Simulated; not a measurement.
Run report: CH8AlP, molecular dynamics (part 1 of 3)

System: CH8AlP.
Method: RKS LDA/6-31G*.

It belongs to a series of runs on one base structure; here: dynamics from the highest image of the converged band.

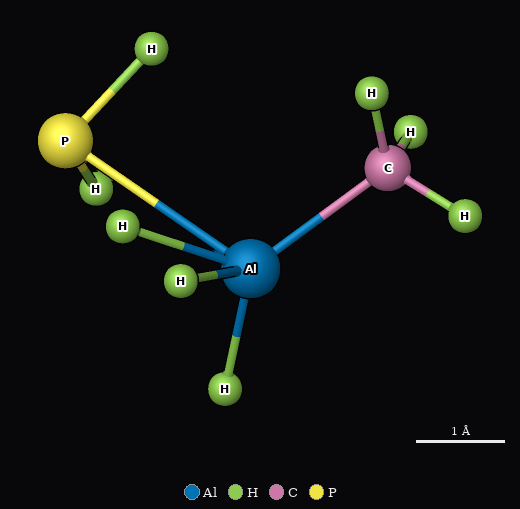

Figure 1. The starting structure (ball-and-stick view, seen at a tilt). Sticks mark near contacts.

Input
```yaml
crystal:
  periodic: [false, false, false]
  atoms:
    - { symbol: Al, position_ang: [0.09429, 0.34203, -0.055862] }
    - { symbol: H, position_ang: [-0.146197, -0.332187, 1.509447] }
    - { symbol: C, position_ang: [1.898161, 0.025536, -0.703888] }
    - { symbol: H, position_ang: [2.000032, -0.977858, -1.155587] }
    - { symbol: H, position_ang: [2.176589, 0.767287, -1.475324] }
    - { symbol: H, position_ang: [2.633665, 0.100018, 0.11782] }
    - { symbol: H, position_ang: [-1.338146, 0.299714, -0.753376] }
    - { symbol: P, position_ang: [0.051008, 2.545623, 1.3503] }
    - { symbol: H, position_ang: [1.427389, 2.599072, 0.939329] }
    - { symbol: H, position_ang: [-0.46571, 2.939675, 0.068868] }
    - { symbol: H, position_ang: [-0.130481, 0.800393, 1.615674] }
basis:
  gaussian: { orbitals: "6-31G*" }
hamiltonian:
  xc: lda
md:
  timestep: 0.5
  n_steps: 200
  ensemble: nve
  temperature: 300.0
  initial_velocities: maxwell_boltzmann
  seed: 6415
```

Command:
```bash
dft run input.yaml --threads 2 --pin off --max-ram 3072MiB --backend cpu --events-out ev --progress --plain --runs-dir out
```

What the program printed
```
Engine: dft, x86_64-unknown-linux-gnu
Functional definition: SPW92
  exchange = slater_x
  correlation = pw_c
949 factors; their error is unknown
mean field evaluation 1: about -16967.7700 eV, gradient 5.5e1 eV
mean field evaluation 2: about -16955.0296 eV, gradient 7.9e1 eV
mean field evaluation 4: about -16975.2578 eV, gradient 4.2e0 eV
mean field evaluation 8: about -16975.2854 eV, gradient 1.8e-1 eV
mean field evaluation 16: about -16975.2855 eV, gradient 3.4e-5 eV
mean field -16975.28551603 eV, -623.8302364525 hartree, gradient 3.4e-5 eV, S^2 0.000000; 0 other end points of the search recorded, 0 dependent functions left out
the calculation of the forces begins
reference -16975.28555648 eV, -623.8302379386 hartree; 21, 21 occupied and 48, 48 virtual orbitals, 949 factors
md step     0: t =     0.00 fs  T =   300.0 K  F+E_penalty+E_count = -16975.28551603 eV  E_kin = 0.349002 eV  conserved = -16974.93651404 eV  (25 SCF iters)
these checks for a lower state are left out or cut short: starts, cluster_reference, orbital_swaps, neighbouring_geometries, increment
949 factors; their error is unknown
mean field -16975.27926195 eV, -623.8300066189 hartree, gradient 1.6e-5 eV, S^2 0.000000; 0 other end points of the search recorded, 0 dependent functions left out
the calculation of the forces begins
reference -16975.27930237 eV, -623.8300081046 hartree; 21, 21 occupied and 48, 48 virtual orbitals, 949 factors
md step     1: t =     0.50 fs  T =   294.7 K  F+E_penalty+E_count = -16975.27926195 eV  E_kin = 0.342842 eV  conserved = -16974.93642043 eV  (27 SCF iters)
[... from here on the SCF iterations and repeated set-up lines of each step are left out, up to the last step ...]
md step     2: t =     1.00 fs  T =   279.7 K  F+E_penalty+E_count = -16975.26157301 eV  E_kin = 0.325370 eV  conserved = -16974.93620344 eV  (27 SCF iters)
md step     3: t =     1.50 fs  T =   257.8 K  F+E_penalty+E_count = -16975.23583594 eV  E_kin = 0.299913 eV  conserved = -16974.93592259 eV  (27 SCF iters)
md step     4: t =     2.00 fs  T =   232.8 K  F+E_penalty+E_count = -16975.20649064 eV  E_kin = 0.270853 eV  conserved = -16974.93563734 eV  (27 SCF iters)
md step     5: t =     2.50 fs  T =   208.6 K  F+E_penalty+E_count = -16975.17807397 eV  E_kin = 0.242675 eV  conserved = -16974.93539864 eV  (27 SCF iters)
md step     6: t =     3.00 fs  T =   188.4 K  F+E_penalty+E_count = -16975.15439170 eV  E_kin = 0.219147 eV  conserved = -16974.93524470 eV  (27 SCF iters)
md step     7: t =     3.50 fs  T =   174.2 K  F+E_penalty+E_count = -16975.13789566 eV  E_kin = 0.202697 eV  conserved = -16974.93519890 eV  (27 SCF iters)
md step     8: t =     4.00 fs  T =   166.8 K  F+E_penalty+E_count = -16975.12931328 eV  E_kin = 0.194047 eV  conserved = -16974.93526623 eV  (28 SCF iters)
md step     9: t =     4.50 fs  T =   165.2 K  F+E_penalty+E_count = -16975.12758235 eV  E_kin = 0.192153 eV  conserved = -16974.93542980 eV  (28 SCF iters)
md step    10: t =     5.00 fs  T =   167.2 K  F+E_penalty+E_count = -16975.13014240 eV  E_kin = 0.194493 eV  conserved = -16974.93564904 eV  (28 SCF iters)
md step    11: t =     5.50 fs  T =   170.0 K  F+E_penalty+E_count = -16975.13360037 eV  E_kin = 0.197738 eV  conserved = -16974.93586214 eV  (28 SCF iters)
md step    12: t =     6.00 fs  T =   170.8 K  F+E_penalty+E_count = -16975.13470492 eV  E_kin = 0.198704 eV  conserved = -16974.93600047 eV  (28 SCF iters)
md step    13: t =     6.50 fs  T =   168.0 K  F+E_penalty+E_count = -16975.13141005 eV  E_kin = 0.195400 eV  conserved = -16974.93601016 eV  (28 SCF iters)
md step    14: t =     7.00 fs  T =   161.4 K  F+E_penalty+E_count = -16975.12366746 eV  E_kin = 0.187785 eV  conserved = -16974.93588294 eV  (28 SCF iters)
md step    15: t =     7.50 fs  T =   152.9 K  F+E_penalty+E_count = -16975.11351541 eV  E_kin = 0.177844 eV  conserved = -16974.93567093 eV  (28 SCF iters)
md step    16: t =     8.00 fs  T =   145.1 K  F+E_penalty+E_count = -16975.10424193 eV  E_kin = 0.168768 eV  conserved = -16974.93547404 eV  (28 SCF iters)
md step    17: t =     8.50 fs  T =   140.5 K  F+E_penalty+E_count = -16975.09885655 eV  E_kin = 0.163467 eV  conserved = -16974.93539003 eV  (27 SCF iters)
md step    18: t =     9.00 fs  T =   140.2 K  F+E_penalty+E_count = -16975.09861500 eV  E_kin = 0.163156 eV  conserved = -16974.93545854 eV  (27 SCF iters)
md step    19: t =     9.50 fs  T =   143.4 K  F+E_penalty+E_count = -16975.10242519 eV  E_kin = 0.166787 eV  conserved = -16974.93563807 eV  (28 SCF iters)
md step    20: t =    10.00 fs  T =   147.5 K  F+E_penalty+E_count = -16975.10746049 eV  E_kin = 0.171625 eV  conserved = -16974.93583594 eV  (28 SCF iters)
md step    21: t =    10.50 fs  T =   150.1 K  F+E_penalty+E_count = -16975.11055717 eV  E_kin = 0.174593 eV  conserved = -16974.93596386 eV  (28 SCF iters)
md step    22: t =    11.00 fs  T =   149.2 K  F+E_penalty+E_count = -16975.10958952 eV  E_kin = 0.173613 eV  conserved = -16974.93597602 eV  (28 SCF iters)
md step    23: t =    11.50 fs  T =   144.7 K  F+E_penalty+E_count = -16975.10421502 eV  E_kin = 0.168340 eV  conserved = -16974.93587550 eV  (28 SCF iters)
md step    24: t =    12.00 fs  T =   137.7 K  F+E_penalty+E_count = -16975.09585662 eV  E_kin = 0.160154 eV  conserved = -16974.93570220 eV  (27 SCF iters)
md step    25: t =    12.50 fs  T =   130.3 K  F+E_penalty+E_count = -16975.08713324 eV  E_kin = 0.151628 eV  conserved = -16974.93550570 eV  (27 SCF iters)
md step    26: t =    13.00 fs  T =   125.3 K  F+E_penalty+E_count = -16975.08108460 eV  E_kin = 0.145752 eV  conserved = -16974.93533233 eV  (27 SCF iters)
md step    27: t =    13.50 fs  T =   124.8 K  F+E_penalty+E_count = -16975.08043025 eV  E_kin = 0.145214 eV  conserved = -16974.93521646 eV  (27 SCF iters)
md step    28: t =    14.00 fs  T =   130.5 K  F+E_penalty+E_count = -16975.08699909 eV  E_kin = 0.151819 eV  conserved = -16974.93518007 eV  (27 SCF iters)
md step    29: t =    14.50 fs  T =   142.8 K  F+E_penalty+E_count = -16975.10136785 eV  E_kin = 0.166136 eV  conserved = -16974.93523194 eV  (27 SCF iters)
md step    30: t =    15.00 fs  T =   161.0 K  F+E_penalty+E_count = -16975.12271994 eV  E_kin = 0.187353 eV  conserved = -16974.93536687 eV  (27 SCF iters)
md step    31: t =    15.50 fs  T =   183.4 K  F+E_penalty+E_count = -16975.14893544 eV  E_kin = 0.213370 eV  conserved = -16974.93556498 eV  (27 SCF iters)
md step    32: t =    16.00 fs  T =   207.3 K  F+E_penalty+E_count = -16975.17692914 eV  E_kin = 0.241139 eV  conserved = -16974.93578980 eV  (27 SCF iters)
md step    33: t =    16.50 fs  T =   229.7 K  F+E_penalty+E_count = -16975.20324937 eV  E_kin = 0.267259 eV  conserved = -16974.93599069 eV  (27 SCF iters)
md step    34: t =    17.00 fs  T =   248.2 K  F+E_penalty+E_count = -16975.22489102 eV  E_kin = 0.288779 eV  conserved = -16974.93611167 eV  (27 SCF iters)
md step    35: t =    17.50 fs  T =   261.4 K  F+E_penalty+E_count = -16975.24016647 eV  E_kin = 0.304057 eV  conserved = -16974.93610961 eV  (27 SCF iters)
md step    36: t =    18.00 fs  T =   269.4 K  F+E_penalty+E_count = -16975.24934093 eV  E_kin = 0.313361 eV  conserved = -16974.93597988 eV  (27 SCF iters)
md step    37: t =    18.50 fs  T =   274.1 K  F+E_penalty+E_count = -16975.25466284 eV  E_kin = 0.318890 eV  conserved = -16974.93577235 eV  (27 SCF iters)
md step    38: t =    19.00 fs  T =   278.5 K  F+E_penalty+E_count = -16975.25956417 eV  E_kin = 0.323982 eV  conserved = -16974.93558212 eV  (27 SCF iters)
md step    39: t =    19.50 fs  T =   285.1 K  F+E_penalty+E_count = -16975.26719823 eV  E_kin = 0.331691 eV  conserved = -16974.93550686 eV  (27 SCF iters)
md step    40: t =    20.00 fs  T =   295.2 K  F+E_penalty+E_count = -16975.27895705 eV  E_kin = 0.343363 eV  conserved = -16974.93559394 eV  (27 SCF iters)
md step    41: t =    20.50 fs  T =   307.7 K  F+E_penalty+E_count = -16975.29376037 eV  E_kin = 0.357949 eV  conserved = -16974.93581153 eV  (27 SCF iters)
md step    42: t =    21.00 fs  T =   320.2 K  F+E_penalty+E_count = -16975.30853010 eV  E_kin = 0.372464 eV  conserved = -16974.93606653 eV  (28 SCF iters)
md step    43: t =    21.50 fs  T =   329.5 K  F+E_penalty+E_count = -16975.31958636 eV  E_kin = 0.383332 eV  conserved = -16974.93625449 eV  (28 SCF iters)
md step    44: t =    22.00 fs  T =   333.5 K  F+E_penalty+E_count = -16975.32423976 eV  E_kin = 0.387935 eV  conserved = -16974.93630462 eV  (27 SCF iters)
md step    45: t =    22.50 fs  T =   331.5 K  F+E_penalty+E_count = -16975.32188949 eV  E_kin = 0.385689 eV  conserved = -16974.93620010 eV  (28 SCF iters)
md step    46: t =    23.00 fs  T =   325.2 K  F+E_penalty+E_count = -16975.31429181 eV  E_kin = 0.378315 eV  conserved = -16974.93597631 eV  (27 SCF iters)
md step    47: t =    23.50 fs  T =   317.5 K  F+E_penalty+E_count = -16975.30502853 eV  E_kin = 0.369327 eV  conserved = -16974.93570177 eV  (28 SCF iters)
md step    48: t =    24.00 fs  T =   312.0 K  F+E_penalty+E_count = -16975.29844888 eV  E_kin = 0.362993 eV  conserved = -16974.93545558 eV  (27 SCF iters)
md step    49: t =    24.50 fs  T =   312.2 K  F+E_penalty+E_count = -16975.29844639 eV  E_kin = 0.363143 eV  conserved = -16974.93530353 eV  (28 SCF iters)
md step    50: t =    25.00 fs  T =   319.9 K  F+E_penalty+E_count = -16975.30743198 eV  E_kin = 0.372150 eV  conserved = -16974.93528167 eV  (28 SCF iters)
md step    51: t =    25.50 fs  T =   335.6 K  F+E_penalty+E_count = -16975.32575716 eV  E_kin = 0.390365 eV  conserved = -16974.93539175 eV  (28 SCF iters)
md step    52: t =    26.00 fs  T =   357.6 K  F+E_penalty+E_count = -16975.35167116 eV  E_kin = 0.416064 eV  conserved = -16974.93560689 eV  (28 SCF iters)
md step    53: t =    26.50 fs  T =   383.3 K  F+E_penalty+E_count = -16975.38173603 eV  E_kin = 0.445855 eV  conserved = -16974.93588140 eV  (28 SCF iters)
md step    54: t =    27.00 fs  T =   408.6 K  F+E_penalty+E_count = -16975.41154814 eV  E_kin = 0.475387 eV  conserved = -16974.93616107 eV  (28 SCF iters)
md step    55: t =    27.50 fs  T =   430.0 K  F+E_penalty+E_count = -16975.43662144 eV  E_kin = 0.500232 eV  conserved = -16974.93638896 eV  (28 SCF iters)
md step    56: t =    28.00 fs  T =   444.3 K  F+E_penalty+E_count = -16975.45332817 eV  E_kin = 0.516819 eV  conserved = -16974.93650887 eV  (28 SCF iters)
md step    57: t =    28.50 fs  T =   449.8 K  F+E_penalty+E_count = -16975.45978923 eV  E_kin = 0.523310 eV  conserved = -16974.93647885 eV  (28 SCF iters)
md step    58: t =    29.00 fs  T =   447.2 K  F+E_penalty+E_count = -16975.45650907 eV  E_kin = 0.520218 eV  conserved = -16974.93629123 eV  (27 SCF iters)
md step    59: t =    29.50 fs  T =   438.8 K  F+E_penalty+E_count = -16975.44646445 eV  E_kin = 0.510477 eV  conserved = -16974.93598795 eV  (28 SCF iters)
md step    60: t =    30.00 fs  T =   428.7 K  F+E_penalty+E_count = -16975.43441528 eV  E_kin = 0.498756 eV  conserved = -16974.93565970 eV  (28 SCF iters)
md step    61: t =    30.50 fs  T =   421.3 K  F+E_penalty+E_count = -16975.42548756 eV  E_kin = 0.490074 eV  conserved = -16974.93541363 eV  (28 SCF iters)
md step    62: t =    31.00 fs  T =   419.6 K  F+E_penalty+E_count = -16975.42351992 eV  E_kin = 0.488194 eV  conserved = -16974.93532574 eV  (28 SCF iters)
md step    63: t =    31.50 fs  T =   425.1 K  F+E_penalty+E_count = -16975.42990343 eV  E_kin = 0.494500 eV  conserved = -16974.93540354 eV  (28 SCF iters)
md step    64: t =    32.00 fs  T =   436.5 K  F+E_penalty+E_count = -16975.44344597 eV  E_kin = 0.507855 eV  conserved = -16974.93559052 eV  (28 SCF iters)
md step    65: t =    32.50 fs  T =   451.6 K  F+E_penalty+E_count = -16975.46121320 eV  E_kin = 0.525411 eV  conserved = -16974.93580253 eV  (28 SCF iters)
md step    66: t =    33.00 fs  T =   467.5 K  F+E_penalty+E_count = -16975.47981300 eV  E_kin = 0.543843 eV  conserved = -16974.93596964 eV  (28 SCF iters)
md step    67: t =    33.50 fs  T =   481.8 K  F+E_penalty+E_count = -16975.49650138 eV  E_kin = 0.560444 eV  conserved = -16974.93605701 eV  (27 SCF iters)
md step    68: t =    34.00 fs  T =   493.1 K  F+E_penalty+E_count = -16975.50976049 eV  E_kin = 0.573695 eV  conserved = -16974.93606565 eV  (27 SCF iters)
md step    69: t =    34.50 fs  T =   501.4 K  F+E_penalty+E_count = -16975.51932563 eV  E_kin = 0.583307 eV  conserved = -16974.93601902 eV  (27 SCF iters)
md step    70: t =    35.00 fs  T =   507.1 K  F+E_penalty+E_count = -16975.52584557 eV  E_kin = 0.589897 eV  conserved = -16974.93594874 eV  (27 SCF iters)
md step    71: t =    35.50 fs  T =   511.0 K  F+E_penalty+E_count = -16975.53039650 eV  E_kin = 0.594514 eV  conserved = -16974.93588291 eV  (27 SCF iters)
md step    72: t =    36.00 fs  T =   514.2 K  F+E_penalty+E_count = -16975.53402741 eV  E_kin = 0.598186 eV  conserved = -16974.93584148 eV  (27 SCF iters)
md step    73: t =    36.50 fs  T =   517.1 K  F+E_penalty+E_count = -16975.53743498 eV  E_kin = 0.601602 eV  conserved = -16974.93583250 eV  (27 SCF iters)
md step    74: t =    37.00 fs  T =   520.0 K  F+E_penalty+E_count = -16975.54081743 eV  E_kin = 0.604964 eV  conserved = -16974.93585344 eV  (27 SCF iters)
md step    75: t =    37.50 fs  T =   522.6 K  F+E_penalty+E_count = -16975.54390421 eV  E_kin = 0.608012 eV  conserved = -16974.93589237 eV  (27 SCF iters)
md step    76: t =    38.00 fs  T =   524.5 K  F+E_penalty+E_count = -16975.54613747 eV  E_kin = 0.610206 eV  conserved = -16974.93593145 eV  (27 SCF iters)
md step    77: t =    38.50 fs  T =   525.2 K  F+E_penalty+E_count = -16975.54695610 eV  E_kin = 0.611006 eV  conserved = -16974.93595027 eV  (27 SCF iters)
md step    78: t =    39.00 fs  T =   524.5 K  F+E_penalty+E_count = -16975.54612196 eV  E_kin = 0.610191 eV  conserved = -16974.93593137 eV  (26 SCF iters)
md step    79: t =    39.50 fs  T =   522.8 K  F+E_penalty+E_count = -16975.54400564 eV  E_kin = 0.608141 eV  conserved = -16974.93586425 eV  (27 SCF iters)
md step    80: t =    40.00 fs  T =   520.9 K  F+E_penalty+E_count = -16975.54174044 eV  E_kin = 0.605986 eV  conserved = -16974.93575460 eV  (27 SCF iters)
md step    81: t =    40.50 fs  T =   520.5 K  F+E_penalty+E_count = -16975.54112367 eV  E_kin = 0.605494 eV  conserved = -16974.93562925 eV  (26 SCF iters)
md step    82: t =    41.00 fs  T =   523.2 K  F+E_penalty+E_count = -16975.54418254 eV  E_kin = 0.608649 eV  conserved = -16974.93553364 eV  (27 SCF iters)
md step    83: t =    41.50 fs  T =   530.3 K  F+E_penalty+E_count = -16975.55244436 eV  E_kin = 0.616926 eV  conserved = -16974.93551843 eV  (27 SCF iters)
md step    84: t =    42.00 fs  T =   542.0 K  F+E_penalty+E_count = -16975.56614993 eV  E_kin = 0.630537 eV  conserved = -16974.93561272 eV  (27 SCF iters)
md step    85: t =    42.50 fs  T =   557.0 K  F+E_penalty+E_count = -16975.58380955 eV  E_kin = 0.648008 eV  conserved = -16974.93580172 eV  (27 SCF iters)
md step    86: t =    43.00 fs  T =   572.8 K  F+E_penalty+E_count = -16975.60241959 eV  E_kin = 0.666389 eV  conserved = -16974.93603043 eV  (27 SCF iters)
md step    87: t =    43.50 fs  T =   586.3 K  F+E_penalty+E_count = -16975.61831051 eV  E_kin = 0.682084 eV  conserved = -16974.93622686 eV  (27 SCF iters)
md step    88: t =    44.00 fs  T =   594.8 K  F+E_penalty+E_count = -16975.62826163 eV  E_kin = 0.691927 eV  conserved = -16974.93633460 eV  (27 SCF iters)
md step    89: t =    44.50 fs  T =   596.6 K  F+E_penalty+E_count = -16975.63040471 eV  E_kin = 0.694074 eV  conserved = -16974.93633099 eV  (27 SCF iters)
md step    90: t =    45.00 fs  T =   591.7 K  F+E_penalty+E_count = -16975.62462322 eV  E_kin = 0.688396 eV  conserved = -16974.93622682 eV  (27 SCF iters)
```

Timing: a run of the LDA/6-31G* dynamics calculation behind this (11 atoms in its input) took 2.1 min of wall time on 2 threads of AMD EPYC 7B13 (Zen 3), with a peak memory of 0.13 GiB. The host was shared, so the time is rough. The program was a development build.
